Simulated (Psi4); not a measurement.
**LiH: polarizability calculation**

System: LiH, SMILES [LiH].
Method: HF/def2-TZVP, RHF (Psi4 1.11).

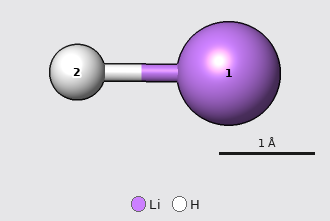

**Figure 1.** The input geometry (ball-and-stick view, seen on its broad side; atoms are numbered from 1 in the order of the input). Sticks mark near contacts.

Input file (job.py)
```python
import psi4

psi4.set_memory('1600 MB')
psi4.set_num_threads(1)
psi4.set_output_file('hli.out', False)

molecule = psi4.geometry("""
Li     0.000000     0.000000     0.000000
H      0.000000     0.000000     1.595700
symmetry c1
""")

psi4.set_options({
    'puream': True,
    'scf_type': 'pk',
    'd_convergence': 1e-08,
    'e_convergence': 1e-08,
})

result = psi4.properties("hf/def2-TZVP", properties=['dipole_polarizabilities'], molecule=molecule)
print(f'total energy {result:.8f} hartree = {result * 27.211386:.5f} eV')
for k, v in sorted(psi4.core.scalar_variables().items()):
    print(f'{k:45s} {v:18.10f}')
```

Hardware: 1 thread of AMD EPYC (Zen 5), 16 GiB of memory available, shared host.

Launched with:
```bash
python job.py
```

The program's output
```
Psi4 1.11 release

   => Loading Basis Set <=

    Name: DEF2-TZVP
    Role: ORBITAL
    Keyword: BASIS

         ---------------------------------------------------------
                                   SCF
                              RHF Reference
                        1 Threads,   1525 MiB Core
         ---------------------------------------------------------

  ==> Geometry <==

    Molecular point group: c1
    Full point group: C_inf_v

    Geometry (in Angstrom), charge = 0, multiplicity = 1:

       Center              X                  Y                   Z               Mass
    ------------   -----------------  -----------------  -----------------  -----------------
         LI           0.000000000000     0.000000000000    -0.200426318954     7.016003436600
         H            0.000000000000     0.000000000000     1.395273681046     1.007825032230

  Running in c1 symmetry.

  Rotational constants: A = ************  B =      7.51278  C =      7.51278 [cm^-1]
  Rotational constants: A = ************  B = 225227.49726  C = 225227.49726 [MHz]
  Nuclear repulsion =    0.994881012727956

  Charge       = 0
  Multiplicity = 1
  Electrons    = 4
  Nalpha       = 2
  Nbeta        = 2

  ==> Algorithm <==

  SCF Algorithm Type is PK.
  DIIS enabled.
  MOM disabled.
  Fractional occupation disabled.
  Guess Type is SAD.
  Energy threshold   = 1.00e-08
  Density threshold  = 1.00e-08
  Integral threshold = 1.00e-12

  ==> Primary Basis <==

  Basis Set: DEF2-TZVP
    Blend: DEF2-TZVP
    Number of shells: 12
    Number of basis functions: 20
    Number of Cartesian functions: 20
    Spherical Harmonics?: true
    Max angular momentum: 1

  ==> Integral Setup <==

  Using in-core PK algorithm.
   Calculation information:
      Number of atoms:                   2
      Number of AO shells:              12
      Number of primitives:             20
      Number of atomic orbitals:        20
      Number of basis functions:        20

      Integral cutoff                 1.00e-12
      Number of threads:                 1

  Performing in-core PK
  Using 44310 doubles for integral storage.
  We computed 3081 shell quartets total.
  Whereas there are 3081 unique shell quartets.

  ==> DiskJK: Disk-Based J/K Matrices <==

    J tasked:                  Yes
    K tasked:                  Yes
    wK tasked:                  No
    Memory [MiB]:             1144
    Schwarz Cutoff:          1E-12

  Minimum eigenvalue in the overlap matrix is 3.7951678375E-02.
  Reciprocal condition number of the overlap matrix is 1.0629059730E-02.
    Using symmetric orthogonalization.

  ==> Pre-Iterations <==

  SCF Guess: Superposition of Atomic Densities via on-the-fly atomic UHF (no occupation information).

   -------------------------
    Irrep   Nso     Nmo
   -------------------------
     A         20      20
   -------------------------
    Total      20      20
   -------------------------

  ==> Iterations <==

                        Total Energy        Delta E     RMS |[F,P]|

   @RHF iter SAD:    -7.69779867237960   -7.69780e+00   0.00000e+00
   @RHF iter   1:    -7.97208256300850   -2.74284e-01   5.27342e-03 ADIIS/DIIS
   @RHF iter   2:    -7.98449192801800   -1.24094e-02   7.72704e-04 ADIIS/DIIS
   @RHF iter   3:    -7.98508660672970   -5.94679e-04   2.22490e-04 ADIIS/DIIS
   @RHF iter   4:    -7.98516439722728   -7.77905e-05   6.25914e-05 DIIS
   @RHF iter   5:    -7.98517207031424   -7.67309e-06   8.18481e-06 DIIS
   @RHF iter   6:    -7.98517218007157   -1.09757e-07   8.37349e-07 DIIS
   @RHF iter   7:    -7.98517218129629   -1.22471e-09   6.21489e-08 DIIS
   @RHF iter   8:    -7.98517218129990   -3.61400e-12   9.21324e-09 DIIS
  Energy and wave function converged.

  ==> Post-Iterations <==

    Orbital Energies [Eh]
    ---------------------

    Doubly Occupied:

       1A     -2.449697     2A     -0.302039

    Virtual:

       3A      0.008880     4A      0.087193     5A      0.087193
       6A      0.131437     7A      0.219079     8A      0.519461
       9A      0.671215    10A      0.671215    11A      0.762298
      12A      1.567447    13A      1.816884    14A      1.816884
      15A      2.147286    16A      2.870978    17A      6.320889
      18A      6.320889    19A      6.424847    20A     14.940318

    Final Occupation by Irrep:
              A
    DOCC [     2 ]
    NA   [     2 ]
    NB   [     2 ]

  @RHF Final Energy:    -7.98517218129990

   => Energetics <=

    Nuclear Repulsion Energy =              0.9948810127279565
    One-Electron Energy =                 -12.4566325684828865
    Two-Electron Energy =                   3.4765793744550302
    Total Energy =                         -7.9851721812998999

Computation Completed

Properties will be evaluated at   0.000000,   0.000000,   0.000000 [a0]

Properties computed using the HF density matrix

 Multipole Moments:

 ------------------------------------------------------------------------------------
     Multipole            Electronic (a.u.)      Nuclear  (a.u.)        Total (a.u.)
 ------------------------------------------------------------------------------------

 L = 1.  Multiply by 2.5417464519 to convert [e a0] to [Debye]
 Dipole X            :         -0.0000000            0.0000000           -0.0000000
 Dipole Y            :          0.0000000            0.0000000            0.0000000
 Dipole Z            :         -3.8799940            1.5004326           -2.3795615
 Magnitude           :                                                    2.3795615

 ------------------------------------------------------------------------------------

         ---------------------------------------------------------
                       CPSCF Linear Response Solver
         ---------------------------------------------------------

   ==> Requested Responses <==

    Dipole polarizabilities

   ==> Coupled-Perturbed RHF Solver <==

    Maxiter             =         100
    Convergence         =   1.000E-06
    Number of equations =           3
   -----------------------------------------------------
     Iter   Residual RMS      Max RMS  Remain  Time [s]
   -----------------------------------------------------
    Guess      1.718e+00    1.719e+00       3         0
        1      6.333e-01    7.452e-01       3         0
        2      7.773e-02    1.068e-01       3         0
        3      1.023e-02    1.268e-02       3         0
        4      7.724e-04    1.851e-03       3         0
        5      7.701e-05    1.988e-04       3         0
        6      2.354e-06    6.784e-06       1         0
        7      4.445e-07    1.057e-06       1         0
        8      1.291e-07    1.109e-07       0         0
   -----------------------------------------------------

    Solver has converged.

   ==> Response Properties <==

    => Dipole polarizabilities <=

              X          Y          Z
    ----- ---------- ---------- ----------
      X     19.79867   -0.00000   -0.00000
      Y     -0.00000   19.79867    0.00000
      Z     -0.00000    0.00000   18.61516

	total time  =          0 seconds =       0.00 minutes
```

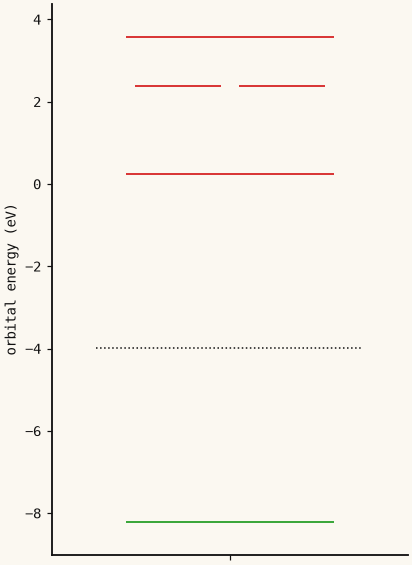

**Figure 2.** Orbital energies near the frontier; the dotted line parts filled from empty levels, and levels within 0.02 eV of each other stand side by side. Highest filled −8.22 eV, lowest empty 0.24 eV, 8.46 eV apart.

Summary

| quantity | value |
| --- | --- |
| outcome | converged |
| total energy | −7.985172 hartree |
| basis functions | 20 |
| HOMO | −8.22 eV |
| LUMO | 0.24 eV |
| dipole moment | 6.05 D |
| wall time | 0.84 s |
| peak memory | 0.18 GiB |
